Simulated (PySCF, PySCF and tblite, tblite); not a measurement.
# C₇H₁₁F₃: conformers and averaged spectra, part 2 of 2

PySCF and tblite. Atoms count from 0.

### 7 Shieldings, conformer 2: PBE0/pcSseg-1

What the job is given:

```
{"job": {"xc": "PBE0", "basis": "pcSseg-1", "kind": "nmr", "pop": false}, "charge": 0, "multiplicity": 1}
F      2.848045    -0.748620    -0.771405
C      2.047067     0.229550    -0.329996
F      1.553909     0.845715    -1.415717
F      2.826138     1.119588     0.298928
C      0.977435    -0.310865     0.597560
C      0.093398     0.797413     1.182710
C     -0.982055     1.296790     0.220713
C     -1.814972     0.145115    -0.332350
C     -0.935629    -0.906899    -1.000164
C      0.138792    -1.421895    -0.045781
H      1.565822    -0.753906     1.418000
H     -0.397078     0.379119     2.078054
H      0.722639     1.628475     1.536258
H     -1.627737     2.020970     0.742752
H     -0.513541     1.843314    -0.613382
H     -2.566369     0.523303    -1.043733
H     -2.379279    -0.325059     0.494155
H     -0.464594    -0.475354    -1.898022
H     -1.548534    -1.754008    -1.347578
H      0.799214    -2.145300    -0.547860
H     -0.351590    -1.970499     0.776389
```

Log:

```text
coarse grid: 17680 points
cycle   1  E = -572.0385978490  dE =  1.376e+00  |g| = 8.983e-01  |ddm| = 3.946e+00
cycle   2  E = -571.9222168839  dE =  1.164e-01  |g| = 1.276e+00  |ddm| = 1.163e+00
cycle   3  E = -572.1843326720  dE = -2.621e-01  |g| = 5.831e-02  |ddm| = 6.846e-01
cycle   4  E = -572.1847807181  dE = -4.480e-04  |g| = 3.697e-02  |ddm| = 7.272e-02
cycle   5  E = -572.1850642871  dE = -2.836e-04  |g| = 8.256e-03  |ddm| = 3.460e-02
cycle   6  E = -572.1850788829  dE = -1.460e-05  |g| = 9.727e-04  |ddm| = 9.390e-03
cycle   7  E = -572.1850790776  dE = -1.948e-07  |g| = 3.399e-04  |ddm| = 1.209e-03
final grid: 172360 points
cycle   8  E = -572.2665335362  dE = -7.210e-05  |g| = 8.674e-03  |ddm| = 3.474e-02
cycle   9  E = -572.2665207420  dE =  1.279e-05  |g| = 1.177e-02  |ddm| = 1.652e-02
cycle  10  E = -572.2665518717  dE = -3.113e-05  |g| = 7.495e-04  |ddm| = 9.476e-03
cycle  11  E = -572.2665519578  dE = -8.613e-08  |g| = 2.750e-04  |ddm| = 7.751e-04
cycle  12  E = -572.2665519681  dE = -1.030e-08  |g| = 8.736e-05  |ddm| = 2.039e-04
cycle  13  E = -572.2665519695  dE = -1.347e-09  |g| = 1.483e-05  |ddm| = 7.379e-05
cycle  14  E = -572.2665519695  dE = -3.320e-11  |g| = 3.828e-06  |ddm| = 1.428e-05
converged SCF energy = -572.2665519695

GIAO shielding tensors (ppm)
atom      isotropic    diamagn.    paramagn.     s11        s22        s33       span
  0 F      260.205     472.588    -212.384    167.977    265.902    346.734    178.757
  1 C       49.984     244.514    -194.530     44.660     45.785     59.508     14.848
  2 F      256.563     477.221    -220.658    180.547    267.208    321.933    141.385
  3 F      259.714     472.555    -212.841    167.378    264.181    347.584    180.207
  4 C      145.849     250.705    -104.856    138.289    138.980    160.278     21.989
  5 C      158.085     246.153     -88.067    152.320    159.255    162.682     10.363
  6 C      160.976     246.105     -85.128    156.020    162.958    163.951      7.931
  7 C      156.644     246.409     -89.766    152.481    156.845    160.605      8.124
  8 C      160.979     246.103     -85.123    155.975    162.908    164.055      8.080
  9 C      158.058     246.138     -88.080    152.219    159.280    162.675     10.457
 10 H       29.466      31.088      -1.622     26.097     27.551     34.749      8.651
 11 H       29.987      30.642      -0.655     25.676     27.955     36.331     10.655
 12 H       29.325      30.014      -0.690     24.405     28.445     35.123     10.718
 13 H       29.934      29.053       0.880     24.781     27.567     37.453     12.671
 14 H       29.606      30.282      -0.676     25.671     29.083     34.064      8.393
 15 H       29.621      28.808       0.812     24.904     27.101     36.857     11.953
 16 H       30.165      29.985       0.180     26.206     28.033     36.255     10.049
 17 H       29.637      30.281      -0.645     25.750     29.038     34.122      8.372
 18 H       29.931      29.052       0.879     24.782     27.556     37.455     12.673
 19 H       29.315      30.016      -0.701     24.396     28.422     35.128     10.732
 20 H       29.994      30.646      -0.653     25.694     27.965     36.321     10.627
```

It took 49 s on 1 thread of Arm Neoverse V1, shared host; peak memory 1.2 GiB.

This run: HOMO -8.84 eV, LUMO 1.11 eV; dipole 2.28 D.

### 8 Single-point energy, conformer 2: PBE0/def2-SVPD

The job, as its differences from that of step 7:

```diff
@@ -1,2 +1,2 @@
-{"job": {"xc": "PBE0", "basis": "pcSseg-1", "kind": "nmr", "pop": false}, "charge": 0, "multiplicity": 1}
+{"job": {"xc": "PBE0", "basis": "def2-SVPD", "kind": "sp"}, "charge": 0, "multiplicity": 1}
 F      2.848045    -0.748620    -0.771405
```

Log:

```text
coarse grid: 17680 points
cycle   1  E = -571.7137750776  dE =  1.294e+00  |g| = 8.516e-01  |ddm| = 6.706e+00
cycle   2  E = -571.6065826058  dE =  1.072e-01  |g| = 1.195e+00  |ddm| = 2.388e+00
cycle   3  E = -571.8519730488  dE = -2.454e-01  |g| = 5.806e-02  |ddm| = 1.392e+00
cycle   4  E = -571.8524600164  dE = -4.870e-04  |g| = 3.307e-02  |ddm| = 1.603e-01
cycle   5  E = -571.8526869437  dE = -2.269e-04  |g| = 8.761e-03  |ddm| = 5.490e-02
cycle   6  E = -571.8527042629  dE = -1.732e-05  |g| = 1.065e-03  |ddm| = 2.732e-02
cycle   7  E = -571.8527045190  dE = -2.561e-07  |g| = 3.174e-04  |ddm| = 2.698e-03
final grid: 172360 points
cycle   8  E = -571.9343189940  dE = -7.362e-05  |g| = 8.497e-03  |ddm| = 2.057e-01
cycle   9  E = -571.9343065140  dE =  1.248e-05  |g| = 1.150e-02  |ddm| = 3.081e-02
cycle  10  E = -571.9343363530  dE = -2.984e-05  |g| = 7.376e-04  |ddm| = 1.562e-02
cycle  11  E = -571.9343364549  dE = -1.019e-07  |g| = 2.339e-04  |ddm| = 2.693e-03
cycle  12  E = -571.9343364633  dE = -8.372e-09  |g| = 9.623e-05  |ddm| = 3.847e-04
cycle  13  E = -571.9343364650  dE = -1.708e-09  |g| = 1.351e-05  |ddm| = 2.164e-04
cycle  14  E = -571.9343364650  dE = -2.728e-11  |g| = 5.183e-06  |ddm| = 2.406e-05
converged SCF energy = -571.9343364650
```

Run time: 39 s. Hardware: 1 thread of Arm Neoverse V1, shared host; peak memory 1.1 GiB.

Key values: HOMO -8.83 eV, LUMO 0.53 eV; dipole 2.44 D.

### 9 Boltzmann average: properties at PBE0/pcSseg-1

What the job is given:

```
{"job": {"study": "conf", "smiles": "FC(F)(F)C1CCCCC1", "search": {"seed": 5902, "n_embed": 90, "ff_keep": 14, "window": 4.0, "nmax": 5, "temps": [200, 250, 298.15, 350, 400], "t_ref": 298.15, "order": 0.0005, "geom": true}, "level": {"nmr": {"xc": "PBE0", "basis": "pcSseg-1"}, "sp": {"xc": "PBE0", "basis": "def2-SVPD"}}, "kind": "conf"}, "charge": 0, "multiplicity": 1}
F      2.381923     0.249737    -1.665111
C      2.374334    -0.033278    -0.355105
F      3.107356     0.906833     0.254791
F      3.018115    -1.196474    -0.199242
C      0.970327    -0.093732     0.202361
C      0.271871     1.261604     0.093042
C     -1.143859     1.199701     0.654166
C     -1.963294     0.100135    -0.012001
C     -1.265243    -1.250891     0.098282
C      0.151084    -1.199509    -0.463787
H      1.097306    -0.342195     1.271303
H      0.864272     2.030019     0.612270
H      0.236079     1.553006    -0.971012
H     -1.095768     1.010141     1.741704
H     -1.636379     2.177350     0.532638
H     -2.104623     0.349549    -1.079165
H     -2.970558     0.049480     0.431481
H     -1.845262    -2.029330    -0.422147
H     -1.224134    -1.553433     1.160278
H      0.111545    -1.002678    -1.549122
H      0.655988    -2.169090    -0.336095
```

Log:

```text
conformer  sym    E(xTB)   E(DFT)   G(298.15 K)  weight  dipole/D
    1     Cs      0.000    0.000    0.000   0.9836    2.694
    2     Cs      1.824    1.996    2.425   0.0164    2.438

mean shielding (ppm) by class
class atoms           200 K      250 K   298.15 K      350 K      400 K
  0 F  0,2,3        269.104    269.048    268.962    268.842    268.708
  1 C  1             51.404     51.397     51.385     51.368      51.35
  2 C  4            140.816    140.844    140.886    140.944     141.01
  3 C  5,9          157.751    157.753    157.755    157.759    157.763
  4 C  6,8          157.171    157.191    157.223    157.267    157.317
  5 C  7            156.755    156.755    156.754    156.752    156.751
  6 H  10            29.773     29.771     29.769     29.765     29.761
  7 H  11,20         29.477      29.48     29.484      29.49     29.497
  8 H  12,19         30.159     30.155     30.148     30.138     30.127
  9 H  13,18         30.149     30.148     30.146     30.144     30.141
 10 H  14,17         29.567     29.567     29.567     29.568     29.569
 11 H  15            30.191     30.188     30.183     30.177     30.169
 12 H  16            29.726     29.729     29.732     29.737     29.743
```

The search (ETKDG and KDG, MMFF94s, GFN2-xTB) embedded 90 structures, kept 4 distinct ones after the force field and 4 after xTB; 2 were carried on (window 4.0 kcal/mol at the search's own energies). Energies: PBE0/def2-SVPD with D3(BJ).

Conformer by conformer (298 K):

```tsv
no.	group	mirror pair	ΔE xTB	ΔE DFT	ΔG	weight (%)	μ (D)	A, B, C (GHz)
1	Cs	no	0.00	0.00	0.00	98.4	2.69	2.48, 0.88, 0.76
2	Cs	no	1.82	2.00	2.42	1.6	2.44	2.21, 1.05, 0.93
```

Energies in kcal/mol. ΔG holds xTB vibrations and rotation, symmetry numbers and mirror pairs.

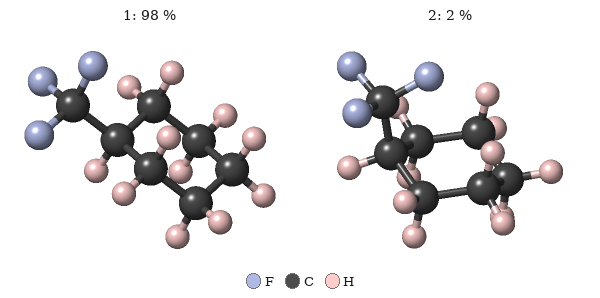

The conformers with their weights.

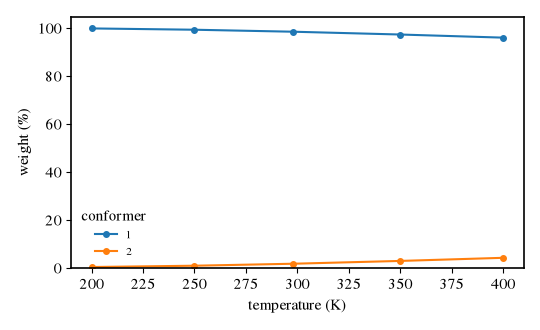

Weights against temperature.

How the weights hang on the way they are made:

```tsv
scheme	1	2	mean μ (D)
DFT free energy	98	2	2.69
DFT energy, symmetry counted	97	3	2.69
DFT energy alone	97	3	2.69
xTB energy, symmetry counted	96	4	2.68
xTB free energy	98	2	2.69
lowest conformer only	100	0	2.69
equal weights	50	50	2.57
```

Shifts against references run at the same level (19F CFCl3 177.2, 13C TMS 184.4, 1H TMS 31.27 ppm of shielding), by class of atoms, at 298 K:

```tsv
atoms	environment	no. 1	no. 2	average
C1	CF3 carbon	133.0	134.4	133.0
C4	sp3 CH in a ring	43.6	38.6	43.5
C7	sp3 CH2 in a ring	27.7	27.8	27.7
C6, C8	sp3 CH2 in a ring	27.2	23.4	27.2
C5, C9	sp3 CH2 in a ring	26.7	26.3	26.7
H11, H20	hydrogen on an sp3 CH2 in a ring	1.79	1.28	1.78
H14, H17	hydrogen on an sp3 CH2 in a ring	1.70	1.64	1.70
H16	hydrogen on an sp3 CH2 in a ring	1.54	1.10	1.54
H10	hydrogen on an sp3 CH in a ring	1.49	1.80	1.50
H13, H18	hydrogen on an sp3 CH2 in a ring	1.12	1.34	1.12
H12, H19	hydrogen on an sp3 CH2 in a ring	1.11	1.95	1.12
H15	hydrogen on an sp3 CH2 in a ring	1.07	1.65	1.08
F0, F2, F3	fluorine of a CF3 group	-91.9	-81.6	-91.7
```

Effective distances for nuclear Overhauser effects, ⟨r⁻⁶⟩^(−1/6) over all pairs of two classes (Å): H15···H16 1.77; H11···H12 1.98; H13···H14 1.98; H10···H11 2.47; H13···H16 2.48; H14···H15 2.48; H14···H16 2.52; H10···H13 2.63.

### 10 Results

This closing draws on all 2 parts.

| quantity | value |
| --- | --- |
| conformers | 2; the first in weight is no. 1 (Cs), 98 % at 298 K |
| root-mean-square dipole | 2.69 D |
| averaged 13C shifts (PBE0/pcSseg-1) | 133.0, 43.5, 27.7, 27.2, 26.7 ppm |
| averaged 1H shifts (PBE0/pcSseg-1) | 1.78, 1.70, 1.54, 1.50, 1.12, 1.12, 1.08 ppm |
| averaged 19F shifts (PBE0/pcSseg-1) | -91.7 ppm |

In words: Conformer 1 leads with 98 % at 298 K, and its share goes from 100 % at 200 K to 96 % at 400 K.
